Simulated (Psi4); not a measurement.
**SiH2F (SMILES F[SiH2]): a first try and a second**

Wanted: a single-point energy of SiH2F, UB97-1-D3(BJ)/cc-pwCVTZ.

The calculation is run with Psi4 1.11.

3 further runs of the same task are left out: 3 set aside as unsound or not needed.

## 1. The molecule

The species is SiH2F (4 atoms), meant as a doublet with charge 0. SMILES: `F[SiH2]`. Geometry: relaxed at GFN2-xTB.

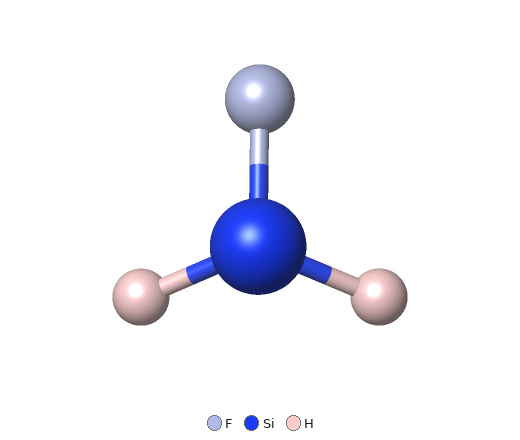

The structure, seen from a chosen angle (fluorine light blue, silicon blue, hydrogen pink).

## 2. First attempt

File job.dat:

```
memory 1.6 GB

molecule molecule1 {
  0 2
  F      1.205590     0.647540    -0.425510
  Si    -0.122150    -0.264920    -0.246870
  H     -1.219930     0.678520    -0.261640
  H      0.136490    -1.061140     0.934020
  units bohr
  symmetry c1
  no_reorient
  no_com
}

set basis cc-pwCVTZ
set reference uks
set scf_type pk
set maxiter 60

e = energy('b97-1-d3(bj)')
```

Run with:

```
$ psi4 -n 1 job.dat job.out
```

job.out:

```text
[...]
  Running in c1 symmetry.
[...]
  Nuclear repulsion =  104.878774357169775
[...]
  Multiplicity = 2
[...]
  Nalpha       = 13
  Nbeta        = 12
[...]
    Number of basis functions: 130
[...]
   @UKS iter   1:  -386.63479592462664    4.42168e+00   1.13073e-02 DIIS/ADIIS
[...]
   @UKS iter   8:  -387.14439588968276   -8.65244e-08   5.05572e-07 DIIS
[...]
   @S^2 Observed:                7.509324067E-01
[...]
    Orbital Energies [Eh]
    ---------------------
    Alpha Occupied:
       1A    -65.959081     2A    -24.753437     3A     -5.395176
       4A     -3.799286     5A     -3.697818     6A     -3.661045
       7A     -1.313783     8A     -0.766348     9A     -0.761995
      10A     -0.570382    11A     -0.441682    12A     -0.347448
      13A     -0.152291
    Alpha Virtual:
      14A      0.033669    15A      0.069498    16A      0.074613
      17A      0.177310    18A      0.189777    19A      0.211721
      20A      0.221167    21A      0.291701    22A      0.314342
      23A      0.361681    24A      0.362909    25A      0.510599
[...]
  @UKS Final Energy:  -387.14439588968276
   => Energetics <=
    Nuclear Repulsion Energy =            104.8787743571697746
    One-Electron Energy =                -741.9891512023764335
    Two-Electron Energy =                 276.6672420891091519
    DFT Exchange-Correlation Energy =     -26.6990831442428806
    Empirical Dispersion Energy =          -0.0021779893423280
    VV10 Nonlocal Energy =                  0.0000000000000000
    Total Energy =                       -387.1443958896827553
[...]
 Multipole Moments:
 ------------------------------------------------------------------------------------
     Multipole            Electronic (a.u.)      Nuclear  (a.u.)        Total (a.u.)
 ------------------------------------------------------------------------------------
 L = 1.  Multiply by 2.5417464519 to convert [e a0] to [Debye]
 Dipole X            :         -7.6548298            8.0567700            0.4019402
 Dipole Y            :         -1.2934603            1.7363600            0.4428997
 Dipole Z            :          6.8018156           -6.6133900            0.1884256
 Magnitude           :                                                    0.6270728
[...]
```

Wall time 22 s (1 thread of AMD EPYC 7R43 (Zen 3), shared host); peak memory 1 GiB.

## 3. What went wrong

The run finished; that doesn't make the result usable.

The cause is that the coordinates are read in the wrong unit, so the molecule is scaled by the ratio of bohr to ångström. As the program read them, the closest atoms are 0.77 Å apart, against 1.45 Å in the sound input.

## 4. Try two

File fh2si.in:

```
memory 1600 mb

molecule mol {
  0 2
  F
  Si 1 R2
  H 2 R3 1 A3
  H 2 R4 3 A4 1 D4

  R2 = 1.620922
  R3 = 1.447556
  A3 = 104.66631
  R4 = 1.447537
  A4 = 120.15364
  D4 = 117.04642
  symmetry c1
  no_reorient
  no_com
}

set {
  basis     cc-pwCVTZ
  reference uks
  scf_type  pk
}

E, wfn = energy('b97-1-d3(bj)', return_wfn=True)
print_variables()
```

Run with:

```
$ psi4 -i fh2si.in -o fh2si.out -n 1
```

fh2si.out:

```text
[...]
  Running in c1 symmetry.
[...]
  Nuclear repulsion =   55.499462277365929
[...]
  Multiplicity = 2
[...]
  Nalpha       = 13
  Nbeta        = 12
[...]
    Number of basis functions: 130
[...]
   @UKS iter   1:  -390.47067301144148   -3.65375e-01   3.61828e-03 ADIIS/DIIS
[...]
   @UKS iter   7:  -390.53107330822769   -6.74273e-08   9.60676e-07 DIIS
[...]
   @S^2 Observed:                7.513443985E-01
[...]
    Orbital Energies [Eh]
    ---------------------
    Alpha Occupied:
       1A    -66.161748     2A    -24.686371     3A     -5.327197
       4A     -3.676032     5A     -3.673509     6A     -3.670054
       7A     -1.192396     8A     -0.565732     9A     -0.457545
      10A     -0.452067    11A     -0.439393    12A     -0.365522
      13A     -0.221558
    Alpha Virtual:
      14A     -0.009945    15A      0.052577    16A      0.068138
      17A      0.131870    18A      0.183345    19A      0.224699
      20A      0.225988    21A      0.234060    22A      0.252889
      23A      0.297974    24A      0.308051    25A      0.373231
[...]
  @UKS Final Energy:  -390.53107330822769
   => Energetics <=
    Nuclear Repulsion Energy =             55.4994622773659287
    One-Electron Energy =                -652.3102598665750520
    Two-Electron Energy =                 231.8434046411866802
    DFT Exchange-Correlation Energy =     -25.5615231811355876
    Empirical Dispersion Energy =          -0.0021571790696938
    VV10 Nonlocal Energy =                  0.0000000000000000
    Total Energy =                       -390.5310733082276897
[...]
 Multipole Moments:
 ------------------------------------------------------------------------------------
     Multipole            Electronic (a.u.)      Nuclear  (a.u.)        Total (a.u.)
 ------------------------------------------------------------------------------------
 L = 1.  Multiply by 2.5417464519 to convert [e a0] to [Debye]
 Dipole X            :          0.9597945           -1.0232039           -0.0634094
 Dipole Y            :          0.4760036           -0.5074403           -0.0314367
 Dipole Z            :         -2.2615161            2.8011797            0.5396636
 Magnitude           :                                                    0.5442847
[...]
```

Wall time 21 s (1 thread of AMD EPYC 7R43 (Zen 3), shared host); peak memory 1 GiB.

## 5. Results

At UB97-1-D3(BJ)/cc-pwCVTZ:

| quantity | value |
| --- | --- |
| total energy | -390.53107 Eh |
| dipole moment | 1.38 D |
| HOMO energy (highest over α and β) | -6.03 eV |
| LUMO energy (lowest over α and β) | -3.07 eV |
| dispersion energy | -5.66 kJ/mol |
| ⟨S²⟩ | 0.751 |

What this shows: The first attempt's energy was +92.156 eV off this one.
